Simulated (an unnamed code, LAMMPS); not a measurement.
# A frame of liquid Zn38Se23S15 from 2200 K, run at 600 K (76 atoms): a short ab initio trajectory, part 3 of 3

Aim: follow a frame of liquid Zn38Se23S15 from 2200 K, run at 600 K (76 atoms) for a short time with forces from DFT, then look at structure and electrons in the last frame.

unnamed code; Kohn-Sham DFT, PBE, PAW (set soft_2, large core), plane waves.

The cell: 38 Zn, 23 Se and 15 S. The network of bonds at the start is that of the classical potential that made the cell. The cell was made at 2200 K but the dynamics is set to 600 K: the trajectory isn't one at 2200 K. Sampling is at Γ alone, for a cell whose shortest periodic width is 12 Å.

So far, density (g/cm³): step 5 (local order late in the run) 4.69.

### Step 6. Single point at the last frame

The last frame is solved once more, with the analyses that the dynamics left out.

input.yaml

```yaml
crystal:
  lattice:
    - [11.9218, 0.0, 0.0]
    - [0.0, 11.9218, 0.0]
    - [0.0, 0.0, 11.9218]
  atoms:
    - { symbol: Zn, position: [0.83418, 0.08677, 0.01638] }
    - { symbol: Zn, position: [0.4011, 0.12815, 0.10039] }
    - { symbol: Zn, position: [0.72424, 0.12909, 0.35552] }
    - { symbol: Zn, position: [0.06976, 0.84935, 0.7866] }
    - { symbol: Zn, position: [0.18656, 0.07112, 0.00799] }
    - { symbol: Zn, position: [0.62237, 0.8296, 0.20581] }
    - { symbol: Zn, position: [0.17852, 0.75242, 0.41826] }
    - { symbol: Zn, position: [0.31319, 0.53362, 0.25101] }
    - { symbol: Zn, position: [0.76542, 0.74845, 0.55315] }
    - { symbol: Zn, position: [0.20691, 0.29779, 0.05357] }
    - { symbol: Zn, position: [0.68914, 0.37377, 0.62783] }
    - { symbol: Zn, position: [0.32251, 0.7909, 0.65128] }
    - { symbol: Zn, position: [0.0619, 0.25984, 0.80693] }
    - { symbol: Zn, position: [0.18571, 0.56426, 0.87954] }
    - { symbol: Zn, position: [0.1393, 0.54899, 0.40388] }
    - { symbol: Zn, position: [0.0191, 0.43733, 0.12821] }
    - { symbol: Zn, position: [0.86357, 0.49846, 0.39076] }
    - { symbol: Zn, position: [0.98648, 0.52439, 0.68841] }
    - { symbol: Zn, position: [0.59998, 0.63971, 0.74067] }
    - { symbol: Zn, position: [0.19702, 0.80087, 0.14104] }
    - { symbol: Zn, position: [0.90086, 0.90698, 0.27036] }
    - { symbol: Zn, position: [0.45885, 0.80077, 0.95302] }
    - { symbol: Zn, position: [0.23304, 0.04969, 0.69453] }
    - { symbol: Zn, position: [0.01855, 0.15597, 0.21132] }
    - { symbol: Zn, position: [0.52727, 0.17402, 0.85566] }
    - { symbol: Zn, position: [0.35716, 0.4107, 0.68435] }
    - { symbol: Zn, position: [0.38978, 0.94558, 0.36344] }
    - { symbol: Zn, position: [0.13523, 0.02465, 0.47402] }
    - { symbol: Zn, position: [0.6078, 0.92267, 0.70912] }
    - { symbol: Zn, position: [0.26229, 0.37069, 0.4273] }
    - { symbol: Zn, position: [0.53448, 0.24521, 0.30661] }
    - { symbol: Zn, position: [0.75927, 0.53095, 0.93638] }
    - { symbol: Zn, position: [0.46827, 0.10991, 0.57539] }
    - { symbol: Zn, position: [0.9698, 0.74633, 0.00421] }
    - { symbol: Zn, position: [0.68902, 0.22314, 0.05214] }
    - { symbol: Zn, position: [0.47688, 0.64727, 0.49613] }
    - { symbol: Zn, position: [0.42832, 0.43598, 0.00891] }
    - { symbol: Zn, position: [0.57737, 0.54672, 0.21284] }
    - { symbol: Se, position: [0.13721, 0.84305, 0.58391] }
    - { symbol: Se, position: [0.30107, 0.57275, 0.55753] }
    - { symbol: Se, position: [0.89815, 0.34102, 0.66896] }
    - { symbol: Se, position: [0.51607, 0.28016, 0.67521] }
    - { symbol: Se, position: [0.95548, 0.62583, 0.51415] }
    - { symbol: Se, position: [0.72015, 0.42303, 0.28327] }
    - { symbol: Se, position: [0.27457, 0.15449, 0.50634] }
    - { symbol: Se, position: [0.426, 0.99268, 0.77186] }
    - { symbol: Se, position: [0.65331, 0.05627, 0.52686] }
    - { symbol: Se, position: [0.72064, 0.85787, 0.36588] }
    - { symbol: Se, position: [0.22249, 0.87872, 0.95262] }
    - { symbol: Se, position: [0.01209, 0.21673, 0.00775] }
    - { symbol: Se, position: [0.60461, 0.71112, 0.04382] }
    - { symbol: Se, position: [0.52551, 0.98778, 0.00374] }
    - { symbol: Se, position: [0.59027, 0.46338, 0.87107] }
    - { symbol: Se, position: [0.03083, 0.04944, 0.77703] }
    - { symbol: Se, position: [0.45266, 0.87428, 0.53712] }
    - { symbol: Se, position: [0.04588, 0.68307, 0.1956] }
    - { symbol: Se, position: [0.84987, 0.896, 0.0615] }
    - { symbol: Se, position: [0.36109, 0.67119, 0.81158] }
    - { symbol: Se, position: [0.71145, 0.77658, 0.79259] }
    - { symbol: Se, position: [0.04373, 0.38255, 0.33982] }
    - { symbol: Se, position: [0.74106, 0.17769, 0.86231] }
    - { symbol: S, position: [0.65844, 0.30109, 0.44484] }
    - { symbol: S, position: [0.21826, 0.16555, 0.1994] }
    - { symbol: S, position: [0.5406, 0.2985, 0.12019] }
    - { symbol: S, position: [0.43033, 0.67369, 0.28193] }
    - { symbol: S, position: [0.80655, 0.17662, 0.20101] }
    - { symbol: S, position: [0.15525, 0.4274, 0.7323] }
    - { symbol: S, position: [0.00574, 0.65279, 0.84705] }
    - { symbol: S, position: [0.30927, 0.22396, 0.90782] }
    - { symbol: S, position: [0.43039, 0.39747, 0.36565] }
    - { symbol: S, position: [0.25098, 0.51236, 0.07846] }
    - { symbol: S, position: [0.21296, 0.89215, 0.29895] }
    - { symbol: S, position: [0.83407, 0.49852, 0.11131] }
    - { symbol: S, position: [0.97803, 0.05521, 0.37232] }
    - { symbol: S, position: [0.50201, 0.05287, 0.25494] }
    - { symbol: S, position: [0.64529, 0.57401, 0.57106] }
kpoints:
  mp_grid: { grid: [1, 1, 1] }
hamiltonian:
  xc: pbe
  pseudopotentials: { kind: paw, core: large }
scf:
  occupations: { method: gaussian, width: 0.05 }
output:
  forces: true
  stress: true
  populations: true
  dos:
    method: { smearing: { sigma: 0.15 } }
    de: 0.1
    projected: { site_lists: { S: [S], Se: [Se], Zn: [Zn] } }
  eigenvalues: true
  write_density: true
  write_potential: true
  volumetric_format: npy
```

Command:

```sh
> dft run input.yaml --threads 4 --pin off --max-ram 8192MiB --backend cpu --events-out ev --progress --plain --runs-dir out
```

Numbers of over 12 decimals in the logs are rounded to 6 here.

Output:

```text
[...]
Crystal: 76 atoms, lattice volume = 1694.437 Å³
Basis set: ecut = 420 eV, 33059 PW (Γ), exchange–correlation on 160×160×160 points (8 copies of the dense FFT grid, shifted against one another)
Bands: 418, of which v1, the nominal top of the filled ones, is band 342 counted from 1 (341 counted from 0)
Symmetry: 1 space group operations
[...]
k-points: 1
[...]
SCF iter   1: F=—  HF=-198980.241908 eV  |F-HF|=—  |Δ(HF+E_count)|=         —  Δρ=3.64e-2  dr2=2.92e1  ethr=3.10e-3  ⟨swp⟩=9.0  Hψ=2139  notcnv=0  defer=6
[...]
SCF iter  16: F=-198973.811375 eV  HF=-198973.811375 eV  |F-HF|=1.91e-8  |Δ(HF+E_count)|=  7.57e-10  Δρ=1.37e-6  dr2=3.25e-8  ethr=1.46e-11  ⟨swp⟩=8.0  Hψ=3399  notcnv=0
SCF 1 converged in 16 iterations: F = -198973.811375 eV  dr2 = 3.25e-8
[...]
SCF converged after 16 iterations
Free energy (F): -198973.811375 eV
[...]
Internal energy: -198973.811349 eV  (E = F + TS)
E sigma→0 (E₀):  -198973.811362 eV
Entropy (-TS):   -0.000025 eV (-0.000 meV/atom)
Fermi energy:    6.264671 eV
[...]
--- Forces (eV/Å), atoms counted from 1 ---
  atom   1  Zn     0.50687693    -0.79700676    -0.43280346
  atom   2  Zn     0.18804528    -0.14585161    -0.15672446
  atom   3  Zn    -0.05567015    -0.51822650     0.74013519
  atom   4  Zn     0.14867608    -0.38296870     0.41428099
  atom   5  Zn    -0.03888133     0.09802648    -0.07361402
  atom   6  Zn    -0.41739892    -0.37984202    -1.10594290
  atom   7  Zn     0.07735526    -1.17992854    -0.94956443
  atom   8  Zn     0.30205309    -0.23522418     1.20783693
  atom   9  Zn    -0.03083524    -0.52448680     0.01515939
  atom  10  Zn     0.18979503     0.58138322     0.38491447
  atom  11  Zn     0.93045461     0.29179558     0.24461599
  atom  12  Zn    -0.54040916    -0.54265355     0.67375946
  atom  13  Zn    -0.36111945     0.47278275    -0.55036959
  atom  14  Zn     0.13531776     0.13663754    -0.34789667
[...]
atom  75  S      0.34511516     0.25874983     0.83829549
  atom  76  S     -0.24181108     0.14737361    -0.78244128
  max |Σ_I F_I| component: 8.19e-6 eV/Å
--- Stress (GPa, compression-positive) ---
        1.575437       0.470702      -0.276884
        0.470702       1.395661       1.205171
       -0.276884       1.205171       2.522667
  P = ⅓ Tr σ = 1.8313 GPa (18.313 kbar)
--- Band table (eV) ---
[...]
--- Löwdin populations: 76 sites ---
  site symbol       q [e]
     0     Zn     10.7875
     1     Zn     10.8073
     2     Zn     10.7531
[...]
75      S      7.0462
  spilling = 0.012166 (of n_electrons = 684.000000)
```

It took 38 s on 4 threads of Intel Xeon Platinum 8259CL at 2.50GHz (Skylake/Cascade Lake), shared host; peak memory 2.4 GiB; 2.4 min of CPU time.

The run gave:

```
free energy                                      : -198973.8114 eV
free energy per atom                             : -2618.0765 eV/atom
SCF cycles                                       : 16
pressure                                         : 1.831 GPa
r.m.s. force component                           : 0.63 eV/Å
longest force                                    : 2.531 eV/Å
Fermi energy                                     : 6.265 eV
gap (highest filled to lowest empty level) : 0.2775 eV
spilling of the projection                       : 0.01217
```

Length of the force by element:

```csv
element,coordination,atoms,mean length of the force (eV/Å),spread,least,most
S,all,15,1.15,0.500,0.392,2.19
Se,all,23,1.03,0.535,0.264,2.53
Zn,all,38,0.876,0.429,0.129,2.52
```

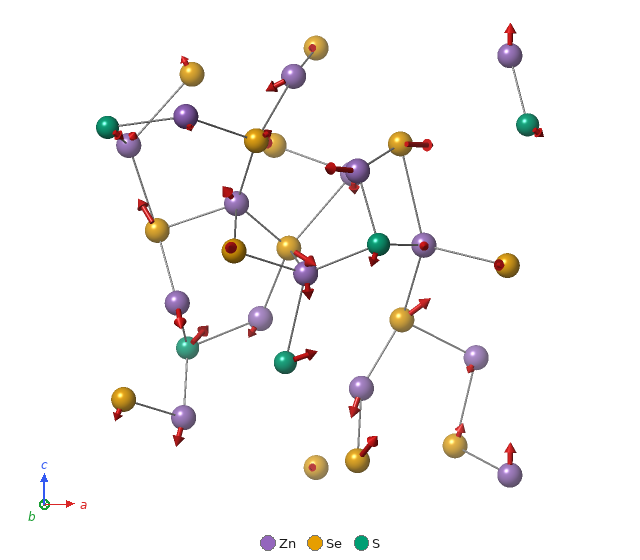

Forces as arrows; the longest in the cell is 2.53 eV/Å. Drawn is a slice 5 Å thick, seen along the normal of the ac plane. Bonds to atoms that aren't drawn are left out.

Density of states as counts of states in windows of 1 eV (from the Fermi level), total and the larger projections:

```csv
from (eV),to (eV),total,Zn d,Se p,S p,Zn s,Se s
-16,-15,0.1,0.0,0.0,0.0,0.0,0.0
-15,-14,6.0,0.1,0.1,0.1,1.2,2.7
-14,-13,36.3,1.1,0.5,0.2,4.1,17.4
-13,-12,32.3,1.3,0.4,0.2,1.5,18.4
-12,-11,1.4,0.1,0.0,0.0,0.0,1.0
-11,-9,0.0,0.0,0.0,0.0,0.0,0.0
-9,-8,6.4,5.2,0.2,0.7,0.3,0.0
-8,-7,325.8,308.4,7.1,6.1,2.3,0.8
-7,-6,52.7,47.4,1.4,1.4,1.4,0.5
-6,-5,37.9,6.0,11.9,9.0,8.9,0.9
-5,-4,34.0,2.7,13.0,10.1,6.0,0.9
-4,-3,39.3,2.1,18.6,13.7,2.5,0.5
-3,-2,51.4,2.5,25.8,18.6,1.8,0.4
-2,-1,45.6,1.7,26.3,13.9,1.4,0.3
-1,0,14.8,0.3,9.6,2.3,1.4,0.3
0,1,11.9,0.1,3.1,1.5,4.6,0.3
1,2,25.5,0.2,4.7,3.0,10.4,0.5
2,3,32.7,0.2,5.0,2.6,10.2,0.4
3,4,33.7,0.1,3.3,1.9,6.6,0.3
```

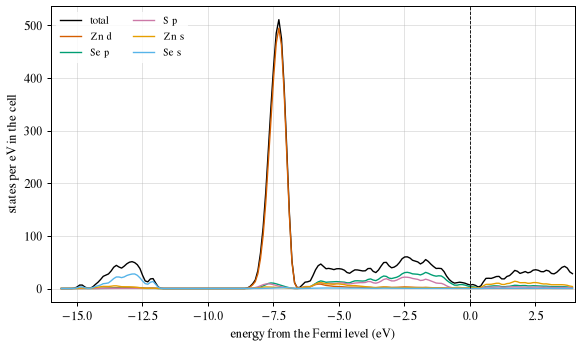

Total and projected density of states, with the broadening of the input.

The levels nearest the highest filled one (over half full), pooled over k-points and spins:

```csv
level less the highest filled one (eV),occupation
-0.792,2
-0.686,2
-0.558,2
-0.344,2
-0.190,2
0,2
0.278,0
0.696,0
0.762,0
0.846,0
1.01,0
1.04,0
```

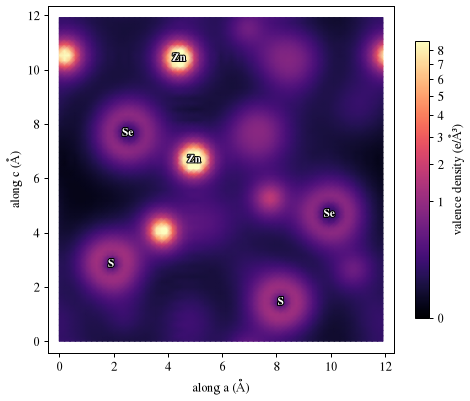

Valence density in the ac plane at fractional y = 0.055, with atoms of Zn and Se and S within 0.2 Å of it. It is the smooth field of the valence electrons, not physical close to the nuclei. The map starts off the cell's origin, so that atoms lie inside it. The colour scale is stretched toward low values.

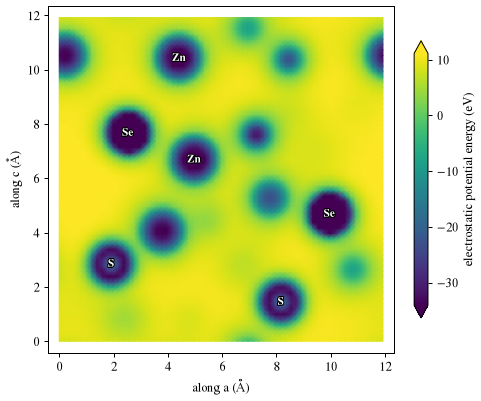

Electrostatic potential energy in the ac plane at fractional y = 0.055, with atoms of Zn and Se and S within 0.2 Å of it. With pseudopotentials it is smooth inside the atoms' cores, unlike the true potential. The map starts off the cell's origin, so that atoms lie inside it.

Within 0.4 eV of the Fermi level the largest share is Se p (63 % of the projected weight).

A closer look about Se59, which bears the longest force: 10 atoms, nearest first, numbered in the order of the input, with positions taken from that point.

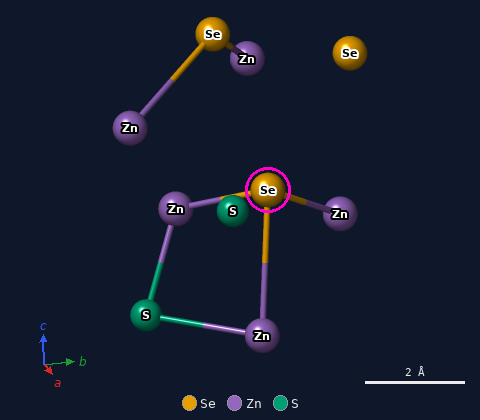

The atoms of the table, within 3.9 Å (arrows a, b, c point along x, y, z); some may hide others; the central atom is ringed.

```csv
atom,x,y,z,distance (Å),bonds,Fx,Fy,Fz (eV/Å)
Se59,0.00,0.00,0.00,0.00,3,1.62,1.93,-0.25
Zn19,-1.33,-1.63,-0.62,2.19,4,-1.62,-1.90,0.32
Zn29,-1.24,1.74,-1.00,2.36,4,0.09,0.31,-0.68
Zn9,0.64,-0.34,-2.85,2.95,4,-0.03,-0.52,0.02
Se51,-1.27,-0.78,3.00,3.35,3,0.75,-1.31,1.17
Zn32,0.57,-2.93,1.71,3.44,2,0.20,0.01,1.24
Zn22,-3.01,0.29,1.91,3.58,4,-1.05,0.28,-0.58
S76,-0.79,-2.41,-2.64,3.66,4,-0.24,0.15,-0.78
S68,3.51,-1.48,0.65,3.86,4,0.55,0.29,-0.41
Se57,1.65,1.42,3.21,3.88,3,0.25,-0.14,0.77
```

The column of bonds counts only the pairs Zn-Se within 3.02 Å, Zn-S within 3.02 Å, Se-S within 2.54 Å; other neighbours, such as metal atoms beside each other in a compound, aren't counted, and periodic images can show an atom twice.

### Step 7. Outcome

```json
{
 "mean temperature, second half": "1163 K",
 "temperature swing, second half": "114.6 K",
 "slope of the conserved energy against time, by least squares": "-0.7635 meV/atom/ps",
 "free energy per atom": "-2618.0765 eV/atom",
 "pressure": "1.831 GPa",
 "r.m.s. force component": "0.63 eV/Å",
 "gap (highest filled to lowest empty level)": "0.2775 eV",
 "wall time of the 3 DFT runs": "20 min"
}
```

**Reading.** Over the second half of 200 fs the temperature averages 1163 K, falling from about 1339 to 1055 K (means over the first and last quarter of that half). The conserved energy stays within 0.19 meV/atom, peak to peak. The mean temperature of 1163 K lies well off the 600 K of the input, so the thermostat hasn't yet brought the run to equilibrium. The run spans 0.20 ps, too short for its means to be equilibrium values. Between filled and empty levels lie 0.278 eV (at Γ alone); a semilocal functional tends to put such gaps too low. In a disordered cell it changes from sample to sample and from frame to frame.

Caveats: The pressure of 1.8 GPa is that of one thermal frame at a volume set beforehand, without the kinetic term.

[Logs are printed without paths, hosts, clocks, repeated set-up lines and the standing remarks that a program may print on its own settings, such as how far it seeks lower states.]

[Hosts, paths, dates, database ids (printed as entryN), source tags and the programs' standing remarks are cut or masked in the printed files.]
